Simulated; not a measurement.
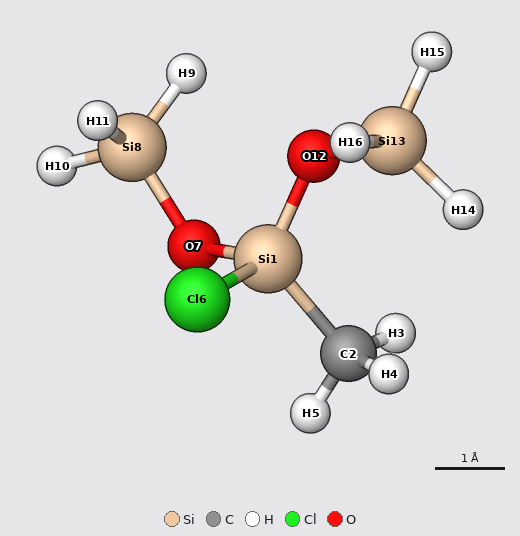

Fig. 1: The structure as given in the input (ball-and-stick view, seen at a tilt; atoms are numbered from 1 in the order of the input). Bond lengths as drawn: Cl–Si 2.15 Å, C–H 1.09 to 1.10 Å, C–Si 1.87 Å, H–Si 1.45 Å and O–Si 1.66 to 1.71 Å.

## Run report: CH$_{9}$ClO$_{2}$Si$_{3}$, molecular dynamics (part 1 of 3)

The run: molecular dynamics of CH$_{9}$ClO$_{2}$Si$_{3}$. Method and program: RKS r2SCAN-D4/STO-3G.

It belongs to a series of runs on one base structure; here: dynamics from the start. Figures and captions count atoms from 1; the log counts them from 0 in places.

### The input
```yaml
crystal:
  periodic: [false, false, false]
  atoms:
    - { symbol: Si, position_ang: [-0.597358, 0.041627, 0.372002] }
    - { symbol: C, position_ang: [0.19023, 0.12623, 2.066633] }
    - { symbol: H, position_ang: [-0.570878, 0.224312, 2.849399] }
    - { symbol: H, position_ang: [0.786365, -0.767912, 2.276281] }
    - { symbol: H, position_ang: [0.85434, 0.995011, 2.128151] }
    - { symbol: Cl, position_ang: [0.965223, -0.495778, -1.000651] }
    - { symbol: O, position_ang: [-1.20347, 1.540012, -0.0218] }
    - { symbol: Si, position_ang: [-2.323712, 1.633697, -1.310494] }
    - { symbol: H, position_ang: [-3.647018, 1.22644, -0.875925] }
    - { symbol: H, position_ang: [-2.360331, 3.029312, -1.688209] }
    - { symbol: H, position_ang: [-1.930173, 0.825852, -2.449835] }
    - { symbol: O, position_ang: [-1.856598, -1.038696, 0.180651] }
    - { symbol: Si, position_ang: [-1.616585, -2.703054, 0.461253] }
    - { symbol: H, position_ang: [-0.944143, -2.936315, 1.726848] }
    - { symbol: H, position_ang: [-2.938936, -3.288254, 0.500655] }
    - { symbol: H, position_ang: [-0.841456, -3.314884, -0.601157] }
basis:
  gaussian: { orbitals: STO-3G }
hamiltonian:
  xc: r2scan
  dispersion: d4
md:
  timestep: 0.5
  n_steps: 122
  ensemble: nvt_langevin
  temperature: 400.0
  initial_velocities: maxwell_boltzmann
  seed: 137388
  friction: 0.01
```

Command:
```bash
dft run input.yaml --threads 1 --pin off --max-ram 2048MiB --backend cpu --events-out ev --progress --plain --runs-dir out
```

### Output
```
Engine: dft, x86_64-unknown-linux-gnu
Functional definition: r2SCAN
  parameter k0 = 0.174
  parameter k1 = 0.065
  parameter a1 = 4.9479
  exchange = r2scan_x(k0 = k0, k1 = k1, a1 = a1)
  correlation = r2scan_c
815 factors; integrals over basis functions are off by at most 1.5e-5 eV
mean field evaluation 1: about -40948.4664 eV, gradient 4.1e1 eV
mean field evaluation 2: about -40943.7543 eV, gradient 6.0e1 eV
mean field evaluation 4: about -40954.1284 eV, gradient 2.0e0 eV
mean field evaluation 8: about -40954.0558 eV, gradient 3.2e-2 eV
mean field -40954.05578098 eV, -1505.0337902948 hartree, gradient 3.6e-5 eV, S^2 0.000000; 0 other end points of the search recorded, 0 dependent functions left out
the calculation of the forces begins
reference -40954.05578970 eV, -1505.0337906156 hartree; 45, 45 occupied and 15, 15 virtual orbitals, 815 factors
md step     0: t =     0.00 fs  T =   375.0 K  F+E_penalty+E_count = -40954.18810127 eV  E_kin = 0.775560 eV  (22 SCF iters)
these checks for a lower state are left out or cut short: starts, cluster_reference, orbital_swaps, neighbouring_geometries, increment
815 factors; integrals over basis functions are off by at most 1.4e-5 eV
mean field evaluation 16: about -40954.1211 eV, gradient 1.9e-3 eV
mean field -40954.03521435 eV, -1505.0330344854 hartree, gradient 1.3e-5 eV, S^2 0.000000; 0 other end points of the search recorded, 0 dependent functions left out
the calculation of the forces begins
reference -40954.03522308 eV, -1505.0330348059 hartree; 45, 45 occupied and 15, 15 virtual orbitals, 815 factors
md step     1: t =     0.50 fs  T =   360.4 K  F+E_penalty+E_count = -40954.16758426 eV  E_kin = 0.745361 eV  (26 SCF iters)
[... from here on the SCF iterations and repeated set-up lines of each step are left out, up to the last step ...]
md step     2: t =     1.00 fs  T =   335.3 K  F+E_penalty+E_count = -40954.11321530 eV  E_kin = 0.693437 eV  (26 SCF iters)
md step     3: t =     1.50 fs  T =   309.1 K  F+E_penalty+E_count = -40954.04090589 eV  E_kin = 0.639361 eV  (27 SCF iters)
md step     4: t =     2.00 fs  T =   279.3 K  F+E_penalty+E_count = -40953.96722119 eV  E_kin = 0.577736 eV  (26 SCF iters)
md step     5: t =     2.50 fs  T =   249.0 K  F+E_penalty+E_count = -40953.90659735 eV  E_kin = 0.515033 eV  (27 SCF iters)
md step     6: t =     3.00 fs  T =   237.4 K  F+E_penalty+E_count = -40953.87063451 eV  E_kin = 0.491056 eV  (27 SCF iters)
md step     7: t =     3.50 fs  T =   235.9 K  F+E_penalty+E_count = -40953.85839282 eV  E_kin = 0.487863 eV  (27 SCF iters)
md step     8: t =     4.00 fs  T =   240.7 K  F+E_penalty+E_count = -40953.85878938 eV  E_kin = 0.497867 eV  (27 SCF iters)
md step     9: t =     4.50 fs  T =   238.0 K  F+E_penalty+E_count = -40953.85633492 eV  E_kin = 0.492271 eV  (26 SCF iters)
md step    10: t =     5.00 fs  T =   231.6 K  F+E_penalty+E_count = -40953.84176121 eV  E_kin = 0.478928 eV  (27 SCF iters)
md step    11: t =     5.50 fs  T =   232.2 K  F+E_penalty+E_count = -40953.81774900 eV  E_kin = 0.480179 eV  (27 SCF iters)
md step    12: t =     6.00 fs  T =   223.0 K  F+E_penalty+E_count = -40953.79080886 eV  E_kin = 0.461120 eV  (27 SCF iters)
md step    13: t =     6.50 fs  T =   202.4 K  F+E_penalty+E_count = -40953.76627342 eV  E_kin = 0.418666 eV  (28 SCF iters)
md step    14: t =     7.00 fs  T =   191.8 K  F+E_penalty+E_count = -40953.74588221 eV  E_kin = 0.396652 eV  (28 SCF iters)
md step    15: t =     7.50 fs  T =   183.6 K  F+E_penalty+E_count = -40953.73136758 eV  E_kin = 0.379669 eV  (28 SCF iters)
md step    16: t =     8.00 fs  T =   182.8 K  F+E_penalty+E_count = -40953.72733339 eV  E_kin = 0.378075 eV  (24 SCF iters)
md step    17: t =     8.50 fs  T =   178.7 K  F+E_penalty+E_count = -40953.73217342 eV  E_kin = 0.369588 eV  (28 SCF iters)
md step    18: t =     9.00 fs  T =   189.5 K  F+E_penalty+E_count = -40953.74046355 eV  E_kin = 0.391864 eV  (28 SCF iters)
md step    19: t =     9.50 fs  T =   193.5 K  F+E_penalty+E_count = -40953.74648019 eV  E_kin = 0.400275 eV  (28 SCF iters)
md step    20: t =    10.00 fs  T =   188.5 K  F+E_penalty+E_count = -40953.74711603 eV  E_kin = 0.389803 eV  (28 SCF iters)
md step    21: t =    10.50 fs  T =   179.3 K  F+E_penalty+E_count = -40953.74681542 eV  E_kin = 0.370777 eV  (27 SCF iters)
md step    22: t =    11.00 fs  T =   191.8 K  F+E_penalty+E_count = -40953.75192837 eV  E_kin = 0.396624 eV  (22 SCF iters)
md step    23: t =    11.50 fs  T =   205.4 K  F+E_penalty+E_count = -40953.76487525 eV  E_kin = 0.424722 eV  (21 SCF iters)
md step    24: t =    12.00 fs  T =   220.6 K  F+E_penalty+E_count = -40953.78912341 eV  E_kin = 0.456212 eV  (20 SCF iters)
md step    25: t =    12.50 fs  T =   229.8 K  F+E_penalty+E_count = -40953.81987843 eV  E_kin = 0.475311 eV  (28 SCF iters)
md step    26: t =    13.00 fs  T =   242.7 K  F+E_penalty+E_count = -40953.84694152 eV  E_kin = 0.501903 eV  (27 SCF iters)
md step    27: t =    13.50 fs  T =   253.0 K  F+E_penalty+E_count = -40953.86004851 eV  E_kin = 0.523163 eV  (28 SCF iters)
md step    28: t =    14.00 fs  T =   253.6 K  F+E_penalty+E_count = -40953.85622304 eV  E_kin = 0.524450 eV  (27 SCF iters)
md step    29: t =    14.50 fs  T =   267.9 K  F+E_penalty+E_count = -40953.83863209 eV  E_kin = 0.553996 eV  (28 SCF iters)
md step    30: t =    15.00 fs  T =   263.5 K  F+E_penalty+E_count = -40953.81451810 eV  E_kin = 0.544964 eV  (28 SCF iters)
md step    31: t =    15.50 fs  T =   260.8 K  F+E_penalty+E_count = -40953.79295757 eV  E_kin = 0.539341 eV  (27 SCF iters)
md step    32: t =    16.00 fs  T =   266.1 K  F+E_penalty+E_count = -40953.77922406 eV  E_kin = 0.550273 eV  (27 SCF iters)
md step    33: t =    16.50 fs  T =   260.2 K  F+E_penalty+E_count = -40953.78030600 eV  E_kin = 0.538179 eV  (27 SCF iters)
md step    34: t =    17.00 fs  T =   257.9 K  F+E_penalty+E_count = -40953.80114806 eV  E_kin = 0.533451 eV  (28 SCF iters)
md step    35: t =    17.50 fs  T =   282.5 K  F+E_penalty+E_count = -40953.83871366 eV  E_kin = 0.584243 eV  (24 SCF iters)
md step    36: t =    18.00 fs  T =   292.3 K  F+E_penalty+E_count = -40953.88377927 eV  E_kin = 0.604526 eV  (28 SCF iters)
md step    37: t =    18.50 fs  T =   320.6 K  F+E_penalty+E_count = -40953.92323732 eV  E_kin = 0.663113 eV  (27 SCF iters)
md step    38: t =    19.00 fs  T =   320.1 K  F+E_penalty+E_count = -40953.94503417 eV  E_kin = 0.661956 eV  (26 SCF iters)
md step    39: t =    19.50 fs  T =   327.5 K  F+E_penalty+E_count = -40953.94228600 eV  E_kin = 0.677237 eV  (27 SCF iters)
md step    40: t =    20.00 fs  T =   329.7 K  F+E_penalty+E_count = -40953.91679104 eV  E_kin = 0.681852 eV  (27 SCF iters)
md step    41: t =    20.50 fs  T =   309.1 K  F+E_penalty+E_count = -40953.87702823 eV  E_kin = 0.639242 eV  (26 SCF iters)
md step    42: t =    21.00 fs  T =   281.9 K  F+E_penalty+E_count = -40953.83180179 eV  E_kin = 0.583032 eV  (27 SCF iters)
md step    43: t =    21.50 fs  T =   250.0 K  F+E_penalty+E_count = -40953.79055275 eV  E_kin = 0.516971 eV  (26 SCF iters)
md step    44: t =    22.00 fs  T =   240.2 K  F+E_penalty+E_count = -40953.76154709 eV  E_kin = 0.496804 eV  (27 SCF iters)
md step    45: t =    22.50 fs  T =   246.3 K  F+E_penalty+E_count = -40953.74211166 eV  E_kin = 0.509441 eV  (27 SCF iters)
md step    46: t =    23.00 fs  T =   238.0 K  F+E_penalty+E_count = -40953.72841131 eV  E_kin = 0.492164 eV  (28 SCF iters)
md step    47: t =    23.50 fs  T =   238.4 K  F+E_penalty+E_count = -40953.71803472 eV  E_kin = 0.493112 eV  (28 SCF iters)
md step    48: t =    24.00 fs  T =   229.6 K  F+E_penalty+E_count = -40953.70552605 eV  E_kin = 0.474923 eV  (28 SCF iters)
md step    49: t =    24.50 fs  T =   214.1 K  F+E_penalty+E_count = -40953.68879330 eV  E_kin = 0.442755 eV  (28 SCF iters)
md step    50: t =    25.00 fs  T =   194.9 K  F+E_penalty+E_count = -40953.67485841 eV  E_kin = 0.403015 eV  (28 SCF iters)
md step    51: t =    25.50 fs  T =   191.3 K  F+E_penalty+E_count = -40953.67492241 eV  E_kin = 0.395697 eV  (27 SCF iters)
md step    52: t =    26.00 fs  T =   197.3 K  F+E_penalty+E_count = -40953.69195917 eV  E_kin = 0.408020 eV  (27 SCF iters)
md step    53: t =    26.50 fs  T =   200.7 K  F+E_penalty+E_count = -40953.71776260 eV  E_kin = 0.415017 eV  (23 SCF iters)
md step    54: t =    27.00 fs  T =   214.0 K  F+E_penalty+E_count = -40953.74693871 eV  E_kin = 0.442524 eV  (26 SCF iters)
md step    55: t =    27.50 fs  T =   219.1 K  F+E_penalty+E_count = -40953.77487096 eV  E_kin = 0.453035 eV  (27 SCF iters)
md step    56: t =    28.00 fs  T =   249.4 K  F+E_penalty+E_count = -40953.79505073 eV  E_kin = 0.515765 eV  (27 SCF iters)
md step    57: t =    28.50 fs  T =   244.4 K  F+E_penalty+E_count = -40953.80517328 eV  E_kin = 0.505385 eV  (27 SCF iters)
md step    58: t =    29.00 fs  T =   247.4 K  F+E_penalty+E_count = -40953.80762056 eV  E_kin = 0.511732 eV  (27 SCF iters)
md step    59: t =    29.50 fs  T =   262.3 K  F+E_penalty+E_count = -40953.80394641 eV  E_kin = 0.542536 eV  (27 SCF iters)
md step    60: t =    30.00 fs  T =   267.6 K  F+E_penalty+E_count = -40953.79753305 eV  E_kin = 0.553368 eV  (27 SCF iters)
md step    61: t =    30.50 fs  T =   258.6 K  F+E_penalty+E_count = -40953.79342060 eV  E_kin = 0.534813 eV  (26 SCF iters)
md step    62: t =    31.00 fs  T =   264.6 K  F+E_penalty+E_count = -40953.79274004 eV  E_kin = 0.547228 eV  (27 SCF iters)
md step    63: t =    31.50 fs  T =   257.9 K  F+E_penalty+E_count = -40953.79197519 eV  E_kin = 0.533365 eV  (27 SCF iters)
md step    64: t =    32.00 fs  T =   267.9 K  F+E_penalty+E_count = -40953.78806421 eV  E_kin = 0.554161 eV  (26 SCF iters)
md step    65: t =    32.50 fs  T =   246.3 K  F+E_penalty+E_count = -40953.77496687 eV  E_kin = 0.509466 eV  (27 SCF iters)
md step    66: t =    33.00 fs  T =   230.2 K  F+E_penalty+E_count = -40953.74975740 eV  E_kin = 0.476156 eV  (27 SCF iters)
md step    67: t =    33.50 fs  T =   211.5 K  F+E_penalty+E_count = -40953.71459254 eV  E_kin = 0.437413 eV  (27 SCF iters)
md step    68: t =    34.00 fs  T =   189.2 K  F+E_penalty+E_count = -40953.67459584 eV  E_kin = 0.391280 eV  (27 SCF iters)
md step    69: t =    34.50 fs  T =   171.1 K  F+E_penalty+E_count = -40953.63795016 eV  E_kin = 0.353873 eV  (28 SCF iters)
md step    70: t =    35.00 fs  T =   151.4 K  F+E_penalty+E_count = -40953.61435307 eV  E_kin = 0.313085 eV  (28 SCF iters)
md step    71: t =    35.50 fs  T =   149.7 K  F+E_penalty+E_count = -40953.60579393 eV  E_kin = 0.309554 eV  (23 SCF iters)
md step    72: t =    36.00 fs  T =   163.2 K  F+E_penalty+E_count = -40953.61226154 eV  E_kin = 0.337528 eV  (28 SCF iters)
md step    73: t =    36.50 fs  T =   178.3 K  F+E_penalty+E_count = -40953.63524439 eV  E_kin = 0.368855 eV  (28 SCF iters)
md step    74: t =    37.00 fs  T =   203.2 K  F+E_penalty+E_count = -40953.66871540 eV  E_kin = 0.420158 eV  (27 SCF iters)
md step    75: t =    37.50 fs  T =   229.7 K  F+E_penalty+E_count = -40953.70487980 eV  E_kin = 0.474959 eV  (27 SCF iters)
md step    76: t =    38.00 fs  T =   241.2 K  F+E_penalty+E_count = -40953.73535374 eV  E_kin = 0.498911 eV  (27 SCF iters)
md step    77: t =    38.50 fs  T =   264.6 K  F+E_penalty+E_count = -40953.75385665 eV  E_kin = 0.547145 eV  (28 SCF iters)
md step    78: t =    39.00 fs  T =   251.7 K  F+E_penalty+E_count = -40953.75842482 eV  E_kin = 0.520468 eV  (28 SCF iters)
md step    79: t =    39.50 fs  T =   247.1 K  F+E_penalty+E_count = -40953.75412440 eV  E_kin = 0.511142 eV  (27 SCF iters)
md step    80: t =    40.00 fs  T =   235.7 K  F+E_penalty+E_count = -40953.75197144 eV  E_kin = 0.487470 eV  (26 SCF iters)
md step    81: t =    40.50 fs  T =   242.8 K  F+E_penalty+E_count = -40953.76025301 eV  E_kin = 0.502059 eV  (27 SCF iters)
md step    82: t =    41.00 fs  T =   246.9 K  F+E_penalty+E_count = -40953.77622626 eV  E_kin = 0.510567 eV  (26 SCF iters)
md step    83: t =    41.50 fs  T =   260.5 K  F+E_penalty+E_count = -40953.79454638 eV  E_kin = 0.538776 eV  (27 SCF iters)
md step    84: t =    42.00 fs  T =   268.4 K  F+E_penalty+E_count = -40953.80990294 eV  E_kin = 0.555182 eV  (27 SCF iters)
md step    85: t =    42.50 fs  T =   268.2 K  F+E_penalty+E_count = -40953.81722250 eV  E_kin = 0.554621 eV  (27 SCF iters)
md step    86: t =    43.00 fs  T =   260.8 K  F+E_penalty+E_count = -40953.81030545 eV  E_kin = 0.539434 eV  (26 SCF iters)
md step    87: t =    43.50 fs  T =   265.4 K  F+E_penalty+E_count = -40953.78837068 eV  E_kin = 0.548844 eV  (26 SCF iters)
md step    88: t =    44.00 fs  T =   239.0 K  F+E_penalty+E_count = -40953.75512561 eV  E_kin = 0.494252 eV  (27 SCF iters)
md step    89: t =    44.50 fs  T =   232.6 K  F+E_penalty+E_count = -40953.71557956 eV  E_kin = 0.480970 eV  (24 SCF iters)
md step    90: t =    45.00 fs  T =   211.8 K  F+E_penalty+E_count = -40953.67701062 eV  E_kin = 0.438111 eV  (27 SCF iters)
md step    91: t =    45.50 fs  T =   209.5 K  F+E_penalty+E_count = -40953.64474637 eV  E_kin = 0.433271 eV  (27 SCF iters)
md step    92: t =    46.00 fs  T =   207.1 K  F+E_penalty+E_count = -40953.62205714 eV  E_kin = 0.428329 eV  (26 SCF iters)
md step    93: t =    46.50 fs  T =   200.3 K  F+E_penalty+E_count = -40953.61382986 eV  E_kin = 0.414265 eV  (27 SCF iters)
md step    94: t =    47.00 fs  T =   199.8 K  F+E_penalty+E_count = -40953.62206715 eV  E_kin = 0.413271 eV  (27 SCF iters)
md step    95: t =    47.50 fs  T =   214.7 K  F+E_penalty+E_count = -40953.64057382 eV  E_kin = 0.444125 eV  (27 SCF iters)
md step    96: t =    48.00 fs  T =   227.6 K  F+E_penalty+E_count = -40953.65889312 eV  E_kin = 0.470792 eV  (26 SCF iters)
md step    97: t =    48.50 fs  T =   239.5 K  F+E_penalty+E_count = -40953.67053027 eV  E_kin = 0.495296 eV  (27 SCF iters)
md step    98: t =    49.00 fs  T =   247.9 K  F+E_penalty+E_count = -40953.67083879 eV  E_kin = 0.512663 eV  (26 SCF iters)
md step    99: t =    49.50 fs  T =   241.5 K  F+E_penalty+E_count = -40953.65554690 eV  E_kin = 0.499416 eV  (28 SCF iters)
md step   100: t =    50.00 fs  T =   231.8 K  F+E_penalty+E_count = -40953.62863048 eV  E_kin = 0.479341 eV  (28 SCF iters)
md step   101: t =    50.50 fs  T =   223.6 K  F+E_penalty+E_count = -40953.59908014 eV  E_kin = 0.462404 eV  (28 SCF iters)
md step   102: t =    51.00 fs  T =   223.0 K  F+E_penalty+E_count = -40953.57669239 eV  E_kin = 0.461186 eV  (28 SCF iters)
md step   103: t =    51.50 fs  T =   220.0 K  F+E_penalty+E_count = -40953.56953082 eV  E_kin = 0.455051 eV  (28 SCF iters)
md step   104: t =    52.00 fs  T =   225.2 K  F+E_penalty+E_count = -40953.57264670 eV  E_kin = 0.465704 eV  (28 SCF iters)
md step   105: t =    52.50 fs  T =   243.2 K  F+E_penalty+E_count = -40953.58262123 eV  E_kin = 0.503066 eV  (28 SCF iters)
md step   106: t =    53.00 fs  T =   262.9 K  F+E_penalty+E_count = -40953.59105078 eV  E_kin = 0.543652 eV  (28 SCF iters)
md step   107: t =    53.50 fs  T =   266.5 K  F+E_penalty+E_count = -40953.59534738 eV  E_kin = 0.551115 eV  (25 SCF iters)
md step   108: t =    54.00 fs  T =   265.1 K  F+E_penalty+E_count = -40953.59722709 eV  E_kin = 0.548264 eV  (27 SCF iters)
md step   109: t =    54.50 fs  T =   283.3 K  F+E_penalty+E_count = -40953.59800012 eV  E_kin = 0.585829 eV  (27 SCF iters)
md step   110: t =    55.00 fs  T =   295.8 K  F+E_penalty+E_count = -40953.60267537 eV  E_kin = 0.611748 eV  (27 SCF iters)
md step   111: t =    55.50 fs  T =   301.2 K  F+E_penalty+E_count = -40953.61294042 eV  E_kin = 0.622847 eV  (28 SCF iters)
md step   112: t =    56.00 fs  T =   301.1 K  F+E_penalty+E_count = -40953.62828697 eV  E_kin = 0.622773 eV  (28 SCF iters)
md step   113: t =    56.50 fs  T =   309.8 K  F+E_penalty+E_count = -40953.65158371 eV  E_kin = 0.640766 eV  (27 SCF iters)
md step   114: t =    57.00 fs  T =   323.1 K  F+E_penalty+E_count = -40953.67824245 eV  E_kin = 0.668268 eV  (27 SCF iters)
md step   115: t =    57.50 fs  T =   336.5 K  F+E_penalty+E_count = -40953.69621023 eV  E_kin = 0.695873 eV  (27 SCF iters)
md step   116: t =    58.00 fs  T =   329.0 K  F+E_penalty+E_count = -40953.69929032 eV  E_kin = 0.680495 eV  (28 SCF iters)
md step   117: t =    58.50 fs  T =   323.6 K  F+E_penalty+E_count = -40953.69340294 eV  E_kin = 0.669256 eV  (28 SCF iters)
md step   118: t =    59.00 fs  T =   325.0 K  F+E_penalty+E_count = -40953.68969322 eV  E_kin = 0.672209 eV  (27 SCF iters)
md step   119: t =    59.50 fs  T =   329.9 K  F+E_penalty+E_count = -40953.69572285 eV  E_kin = 0.682277 eV  (28 SCF iters)
md step   120: t =    60.00 fs  T =   329.1 K  F+E_penalty+E_count = -40953.71714028 eV  E_kin = 0.680700 eV  (28 SCF iters)
md step   121: t =    60.50 fs  T =   341.8 K  F+E_penalty+E_count = -40953.75040611 eV  E_kin = 0.706851 eV  (28 SCF iters)
these checks for a lower state are left out or cut short: starts, cluster_reference, orbital_swaps, neighbouring_geometries, increment
815 factors; integrals over basis functions are off by at most 2.1e-5 eV
mean field evaluation 960: about -40953.6526 eV, gradient 2.2e-4 eV
mean field -40953.65259543 eV, -1505.0189734993 hartree, gradient 1.5e-5 eV, S^2 0.000000; 0 other end points of the search recorded, 0 dependent functions left out
the calculation of the forces begins
reference -40953.65260437 eV, -1505.0189738280 hartree; 45, 45 occupied and 15, 15 virtual orbitals, 815 factors
815 factors; integrals over basis functions are off by at most 2.1e-5 eV
mean field -40953.65259543 eV, -1505.0189734993 hartree, gradient 1.5e-5 eV, S^2 0.000000; 1 other end points of the search recorded, 0 dependent functions left out
the calculation of the forces begins
reference -40953.65260437 eV, -1505.0189738280 hartree; 45, 45 occupied and 15, 15 virtual orbitals, 815 factors
md step   122: t =    61.00 fs  T =   353.3 K  F+E_penalty+E_count = -40953.78411169 eV  E_kin = 0.730677 eV  (24 SCF iters)
```

Run time: the r2SCAN-D4/STO-3G dynamics run behind this (16 atoms in its input) took 13 min of wall time on one thread of Intel Xeon Platinum 8375C (Ice Lake), with a peak memory of 0.18 GiB. The host was shared, so the time is rough. The program was a development build.
